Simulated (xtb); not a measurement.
C$_{2}$H$_{8}$PSi$_{2}$: geometry relaxation (part 3 of 3)

Continued. System: C$_{2}$H$_{8}$PSi$_{2}$, multiplicity 2, SMILES C=C[SiH][SiH2]P. Method: GFN2-xTB (xtb 6.7.1). 

Geometry of the input (Å):
```
C  -1.7411  -0.0713  1.5437
C  -0.7491  -1.0093  1.6371
Si 1.0455  -1.0128  0.8649
Si 1.5047  0.0833  -1.1034
P  -0.0153  1.7823  -1.2978
H  -1.5557  0.7405  0.7000
H  -2.6057  -0.1191  1.8703
H  -0.9746  -1.6886  2.4295
H  1.6056  -2.3180  1.0324
H  2.8085  0.8405  -0.9563
H  1.5525  -0.7007  -2.4047
H  0.3563  2.2860  -2.5569
H  -0.9773  1.0145  -1.9947
```

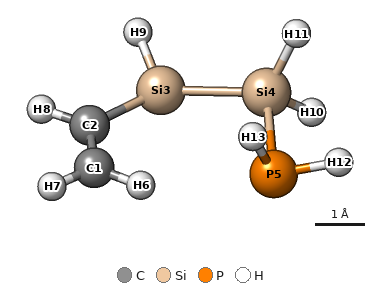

**Figure 1.** The geometry at step 4 of the log (ball-and-stick view, seen at a tilt; atoms are numbered from 1 in the order of the input).

The program's output, continued
```
         :::::::::::::::::::::::::::::::::::::::::::::::::::::
         ::                     SUMMARY                     ::
         :::::::::::::::::::::::::::::::::::::::::::::::::::::
         :: total energy             -14.231776160330 Eh    ::
         :: gradient norm              0.000965305974 Eh/a0 ::
         :: HOMO-LUMO gap              1.886020185473 eV    ::
         ::.................................................::
         :: SCC energy               -14.411136667393 Eh    ::
         :: -> isotropic ES            0.023833194496 Eh    ::
         :: -> anisotropic ES         -0.009311475390 Eh    ::
         :: -> anisotropic XC          0.004858439678 Eh    ::
         :: -> dispersion             -0.010734013097 Eh    ::
         :: repulsion energy           0.179360507062 Eh    ::
         :: add. restraining           0.000000000000 Eh    ::
         :: total charge               0.000000000000 e     ::
         :::::::::::::::::::::::::::::::::::::::::::::::::::::

           -------------------------------------------------
          |                Property Printout                |
           -------------------------------------------------

    * Orbital Energies and Occupations

         #    Occupation            Energy/Eh            Energy/eV
      -------------------------------------------------------------
         1        2.0000           -0.7633818             -20.7727
       ...           ...                  ...                  ...
         3        2.0000           -0.6174323             -16.8012
         4        2.0000           -0.5927681             -16.1300
         5        2.0000           -0.5326956             -14.4954
         6        2.0000           -0.4921879             -13.3931
         7        2.0000           -0.4634330             -12.6107
         8        2.0000           -0.4523672             -12.3095
         9        2.0000           -0.4444397             -12.0938
        10        2.0000           -0.4287015             -11.6656
        11        2.0000           -0.4174619             -11.3597
        12        2.0000           -0.4130808             -11.2405
        13        2.0000           -0.3892998             -10.5934
        14        2.0000           -0.3722898             -10.1305
        15        1.0000           -0.2949701              -8.0265 (HOMO)
        16                         -0.2256601              -6.1405 (LUMO)
        17                         -0.2153677              -5.8605
        18                         -0.1972308              -5.3669
        19                         -0.1916343              -5.2146
        20                         -0.1852531              -5.0410
        21                         -0.1625229              -4.4225
        22                         -0.1365068              -3.7145
        23                         -0.1308475              -3.5605
        24                         -0.0969862              -2.6391
        25                         -0.0816031              -2.2205
        26                         -0.0645690              -1.7570
       ...                                ...                  ...
        43                          1.1662167              31.7344
      -------------------------------------------------------------
                  HL-Gap            0.0693100 Eh            1.8860 eV
             Fermi-level           -0.2969725 Eh           -8.0810 eV

     #   Z          covCN         q      C6AA      α(0)
     1   6 C        2.852    -0.083    30.068     8.987
     2   6 C        2.786    -0.122    31.092     9.134
     3  14 Si       2.769     0.317   182.821    29.690
     4  14 Si       3.708     0.386    99.978    19.147
     5  15 P        2.884    -0.409   179.919    24.103
     6   1 H        0.926     0.039     2.466     2.456
     7   1 H        0.926     0.036     2.505     2.475
     8   1 H        0.925     0.046     2.371     2.408
     9   1 H        0.917    -0.083     5.013     3.502
    10   1 H        0.915    -0.100     5.562     3.689
    11   1 H        0.914    -0.074     4.735     3.404
    12   1 H        0.977     0.040     2.446     2.444
    13   1 H        0.977     0.008     2.916     2.669

 Mol. C6AA /au·bohr⁶  :       3882.363561
 Mol. C8AA /au·bohr⁸  :     165573.774788
 Mol. α(0) /au        :        114.105536

Wiberg/Mayer (AO) data.
largest (>0.10) Wiberg bond orders for each atom

 ---------------------------------------------------------------------------
     #   Z sym  total        # sym  WBO       # sym  WBO       # sym  WBO
 ---------------------------------------------------------------------------
     1   6 C    3.975 --     2 C    1.870     7 H    0.974     6 H    0.961
                             3 Si   0.116
     2   6 C    3.983 --     1 C    1.870     3 Si   1.037     8 H    0.959
     3  14 Si   3.168 --     2 C    1.037     4 Si   0.979     9 H    0.879
                             1 C    0.116
     4  14 Si   3.770 --     3 Si   0.979     5 P    0.890    10 H    0.874
                            11 H    0.867
     5  15 P    3.064 --    13 H    0.990    12 H    0.986     4 Si   0.890
     6   1 H    0.999 --     1 C    0.961
     7   1 H    0.999 --     1 C    0.974
     8   1 H    0.997 --     2 C    0.959
     9   1 H    0.993 --     3 Si   0.879
    10   1 H    0.990 --     4 Si   0.874
    11   1 H    0.994 --     4 Si   0.867
    12   1 H    0.998 --     5 P    0.986
    13   1 H    1.000 --     5 P    0.990
 ---------------------------------------------------------------------------

Topologies differ in total number of bonds
Writing topology from bond orders to xtbtopo.mol

molecular dipole:
                 x           y           z       tot (Debye)
 q only:        0.751      -1.275       0.632
   full:        0.365      -0.743      -0.167       2.146
molecular quadrupole (traceless):
                xx          xy          yy          xz          yz          zz
 q only:        3.263      -0.471      -3.860      -0.009       3.306       0.597
  q+dip:        1.564       1.191      -4.799      -2.476       0.843       3.235
   full:        2.314       1.067      -4.509      -0.887       1.155       2.195

           -------------------------------------------------
          |                Geometry Summary                 |
           -------------------------------------------------

      molecular mass/u    :      119.2297572
   center of mass at/Å    :        0.3204934       0.1478040      -0.1118581
  moments of inertia/u·Å² :        0.1637901E+03   0.3209891E+03   0.4726877E+03
rotational constants/cm⁻¹ :        0.1029222E+00   0.5251777E-01   0.3566336E-01

 * 12 selected distances

     #   Z          #   Z                                           value/Å
     1   6 C        2   6 C                                       1.3363689
     2   6 C        3  14 Si                                      1.8584466
     3  14 Si       4  14 Si                                      2.2836685 (max)
     4  14 Si       5  15 P                                       2.2431972
     1   6 C        6   1 H                                       1.0807476
     1   6 C        7   1 H                                       1.0780219 (min)
     2   6 C        8   1 H                                       1.0855181
     3  14 Si       9   1 H                                       1.4686945
     4  14 Si      10   1 H                                       1.4741274
     4  14 Si      11   1 H                                       1.4779496
     5  15 P       12   1 H                                       1.3781108
     5  15 P       13   1 H                                       1.3799497

 * 7 distinct bonds (by element types)

   Z      Z             #   av. dist./Å        max./Å        min./Å
   1 H    6 C           3     1.0814292     1.0855181     1.0780219
   6 C    6 C           1     1.3363689     1.3363689     1.3363689
   1 H   14 Si          3     1.4735905     1.4779496     1.4686945
   6 C   14 Si          1     1.8584466     1.8584466     1.8584466
  14 Si  14 Si          1     2.2836685     2.2836685     2.2836685
   1 H   15 P           2     1.3790302     1.3799497     1.3781108
  14 Si  15 P           1     2.2431972     2.2431972     2.2431972

optimized geometry written to: xtbopt.xyz

           -------------------------------------------------
          | TOTAL ENERGY              -14.231776160330 Eh   |
          | GRADIENT NORM               0.000965305974 Eh/α |
          | HOMO-LUMO GAP               1.886020185473 eV   |
           -------------------------------------------------

------------------------------------------------------------------------
------------------------------------------------------------------------
 total:
 *  cpu-time:     0 d,  0 h,  0 min,  0.233 sec
 * ratio c/w:     0.896 speedup
 SCF:
 *  cpu-time:     0 d,  0 h,  0 min,  0.026 sec
 * ratio c/w:     0.927 speedup
 ANC optimizer:
 *  cpu-time:     0 d,  0 h,  0 min,  0.185 sec
 * ratio c/w:     0.924 speedup
```

File xtbopt.xyz
```
13
 energy: -14.231776160330 gnorm: 0.000965305974 xtb: 6.7.1
C           -1.67262324045140       -0.08100481860728        1.41212941083342
C           -0.71870740765605       -0.98655527960939        1.64857066986517
Si           0.95028175597983       -0.99877188338388        0.83116685828363
Si           1.45746345305592        0.11856495561579       -1.09483050154503
P           -0.03098026199920        1.78125550611366       -1.32270765798576
H           -1.54154739488293        0.70243767978221        0.67929097924879
H           -2.61737500506708       -0.08605113703150        1.93131116896850
H           -0.90851577912848       -1.73829339881307        2.40831528201651
H            1.58407519770830       -2.29938445529518        1.08370584354514
H            2.75171513430071        0.81271701580459       -0.96787884814403
H            1.53832275024187       -0.61746050220132       -2.37391721255345
H            0.45679182724341        2.21405648574575       -2.53677133182382
H           -0.99476102934489        1.00570983187962       -1.93419466070906
```

Standard error
```
normal termination of xtb
```

Trajectory as extended XYZ (Å, eV, eV/Å), 9 frames, from step=0 to step=8
```
13
Properties=species:S:1:pos:R:3 step=0 energy=-386.23057
C    -1.7411   -0.0713    1.5437
C    -0.7491   -1.0093    1.6371
Si    1.0455   -1.0128    0.8649
Si    1.5047    0.0833   -1.1034
P    -0.0153    1.7823   -1.2978
H    -1.5557    0.7405    0.7000
H    -2.6057   -0.1191    1.8703
H    -0.9746   -1.6886    2.4295
H     1.6056   -2.3180    1.0324
H     2.8085    0.8405   -0.9563
H     1.5525   -0.7007   -2.4047
H     0.3563    2.2860   -2.5569
H    -0.9773    1.0145   -1.9947
13
Properties=species:S:1:pos:R:3 step=1 energy=-387.11614
C    -1.7151   -0.0917    1.4528
C    -0.7218   -0.9811    1.6544
Si    1.0305   -0.9972    0.8613
Si    1.4956    0.0961   -1.1058
P    -0.0318    1.7739   -1.3248
H    -1.5500    0.7393    0.7174
H    -2.6522   -0.0963    1.9261
H    -0.9597   -1.7192    2.4131
H     1.5999   -2.3263    1.0434
H     2.7922    0.8217   -0.9715
H     1.5623   -0.6771   -2.3850
H     0.3971    2.2882   -2.5462
H    -0.9926    0.9969   -1.9709
13
Properties=species:S:1:pos:R:3 step=2 energy=-387.23356
C    -1.6796   -0.0753    1.4370
C    -0.7286   -0.9833    1.6419
Si    0.9904   -0.9952    0.8504
Si    1.4787    0.1125   -1.0999
P    -0.0407    1.7813   -1.3272
H    -1.5783    0.6668    0.6695
H    -2.6234   -0.0583    1.9727
H    -0.9330   -1.7320    2.4052
H     1.5805   -2.3251    1.0630
H     2.7707    0.8136   -0.9804
H     1.5736   -0.6351   -2.3716
H     0.4307    2.2594   -2.5372
H    -0.9870    0.9979   -1.9594
13
Properties=species:S:1:pos:R:3 step=3 energy=-387.25032
C    -1.6821   -0.0962    1.3986
C    -0.7290   -0.9967    1.6376
Si    0.9661   -0.9982    0.8430
Si    1.4671    0.1172   -1.0967
P    -0.0446    1.7803   -1.3283
H    -1.5519    0.7095    0.7007
H    -2.6260   -0.0795    1.9406
H    -0.8932   -1.7156    2.4362
H     1.5671   -2.3239    1.0705
H     2.7564    0.8141   -0.9791
H     1.5584   -0.6134   -2.3728
H     0.4552    2.2337   -2.5328
H    -0.9894    0.9958   -1.9533
13
Properties=species:S:1:pos:R:3 step=4 energy=-387.26062
C    -1.6671   -0.0771    1.4153
C    -0.7049   -0.9681    1.6745
Si    0.9594   -0.9932    0.8444
Si    1.4587    0.1183   -1.0944
P    -0.0440    1.7794   -1.3274
H    -1.5397    0.7134    0.6900
H    -2.6264   -0.1002    1.9034
H    -0.8962   -1.7467    2.4118
H     1.5555   -2.3192    1.0756
H     2.7478    0.8169   -0.9756
H     1.5380   -0.6053   -2.3765
H     0.4670    2.2141   -2.5317
H    -0.9940    0.9949   -1.9451
13
Properties=species:S:1:pos:R:3 step=5 energy=-387.26515
C    -1.6697   -0.0805    1.4160
C    -0.7152   -0.9810    1.6565
Si    0.9598   -0.9950    0.8428
Si    1.4615    0.1180   -1.0937
P    -0.0380    1.7820   -1.3246
H    -1.5421    0.7029    0.6814
H    -2.6234   -0.0922    1.9208
H    -0.8988   -1.7338    2.4158
H     1.5630   -2.3157    1.0748
H     2.7532    0.8173   -0.9702
H     1.5386   -0.6115   -2.3763
H     0.4565    2.2168   -2.5347
H    -0.9912    0.9999   -1.9446
13
Properties=species:S:1:pos:R:3 step=6 energy=-387.26579
C    -1.6719   -0.0830    1.4112
C    -0.7163   -0.9835    1.6531
Si    0.9589   -0.9944    0.8418
Si    1.4603    0.1180   -1.0934
P    -0.0369    1.7813   -1.3250
H    -1.5422    0.7015    0.6785
H    -2.6202   -0.0876    1.9291
H    -0.9024   -1.7348    2.4130
H     1.5682   -2.3108    1.0764
H     2.7535    0.8156   -0.9700
H     1.5395   -0.6138   -2.3753
H     0.4581    2.2182   -2.5346
H    -0.9946    1.0006   -1.9407
13
Properties=species:S:1:pos:R:3 step=7 energy=-387.26623
C    -1.6720   -0.0823    1.4112
C    -0.7175   -0.9852    1.6509
Si    0.9550   -0.9960    0.8377
Si    1.4581    0.1183   -1.0938
P    -0.0351    1.7813   -1.3242
H    -1.5399    0.7010    0.6789
H    -2.6194   -0.0874    1.9285
H    -0.9044   -1.7349    2.4123
H     1.5747   -2.3060    1.0793
H     2.7525    0.8135   -0.9695
H     1.5397   -0.6149   -2.3747
H     0.4587    2.2169   -2.5350
H    -0.9962    1.0029   -1.9374
13
Properties=species:S:1:pos:R:3 step=8 energy=-387.26636
C    -1.6726   -0.0810    1.4121
C    -0.7187   -0.9866    1.6486
Si    0.9503   -0.9988    0.8312
Si    1.4575    0.1186   -1.0948
P    -0.0310    1.7813   -1.3227
H    -1.5415    0.7024    0.6793
H    -2.6174   -0.0861    1.9313
H    -0.9085   -1.7383    2.4083
H     1.5841   -2.2994    1.0837
H     2.7517    0.8127   -0.9679
H     1.5383   -0.6175   -2.3739
H     0.4568    2.2141   -2.5368
H    -0.9948    1.0057   -1.9342
```

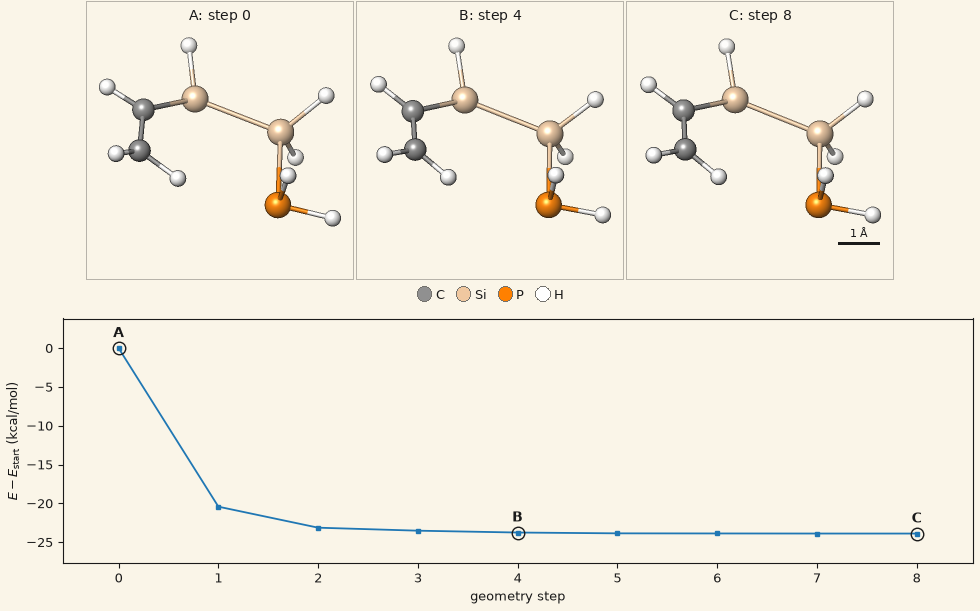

**Figure 2.** Frames of the relaxation (ball-and-stick view, seen at a tilt) above the curves, on which the letters mark them (steps are counted from 0).

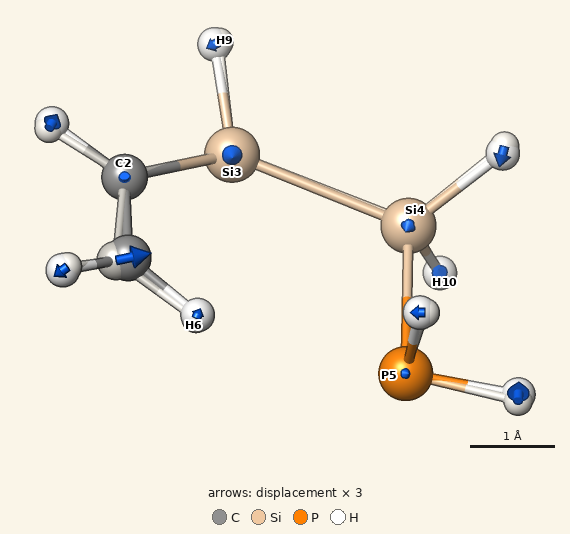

**Figure 3.** Start (faint) and end (solid) with the displacements as blue arrows, magnified 3 times (ball-and-stick view, seen at a tilt). The two geometries are laid on each other by the best rigid fit. The atom that moves furthest after the best rigid fit is C1 (0.15 Å). Largest moves by element: C 0.15 Å, H 0.13 Å, Si 0.10 Å, P 0.03 Å. Among the contacts that change: C1–H7 0.925 → 1.078 Å, C1–H6 1.185 → 1.081 Å, C2–Si3 1.954 → 1.858 Å, Si4–P5 2.288 → 2.243 Å. Among the angles that change: C1–C2–H8 109.5° → 117.9°, C2–C1–H6 113.9° → 121.6°, H12–P5–H13 86.2° → 91.9°. After 8 geometry steps the energy has fallen by 23.9 kcal/mol. (Atoms are counted from 1 in the order of the input.)

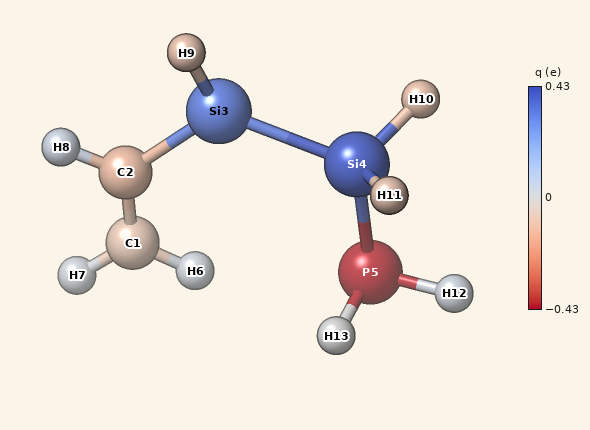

**Figure 4.** Mulliken charges, as the colour of each atom (ball-and-stick view, seen at a tilt; atoms are numbered from 1 in the order of the input). By element: C −0.12 to −0.08, Si +0.32 to +0.39, P −0.41 and H −0.10 to +0.05 e.

Summary

```json
{"quantity": "outcome", "value": "converged"}
{"quantity": "electrons treated", "value": "29"}
{"quantity": "total energy", "value": "−14.231776 hartree"}
{"quantity": "dispersion energy", "value": "−0.010734 hartree"}
{"quantity": "basis functions", "value": "46"}
{"quantity": "dipole moment", "value": "2.15 D"}
{"quantity": "hardware", "value": "1 thread of Intel Xeon @ 2.50GHz (Skylake/Cascade Lake), 189 GiB of memory available, shared host"}
{"quantity": "peak memory", "value": "0.071 GiB"}
```

Remarks

Settings noted for this run: method = gfn2-xtb; task = optimise; x = {"model_hessian": "lindh"}; opt_level = normal; partner = base. Also noted for this run: no spin polarisation: high-spin states lie too high.
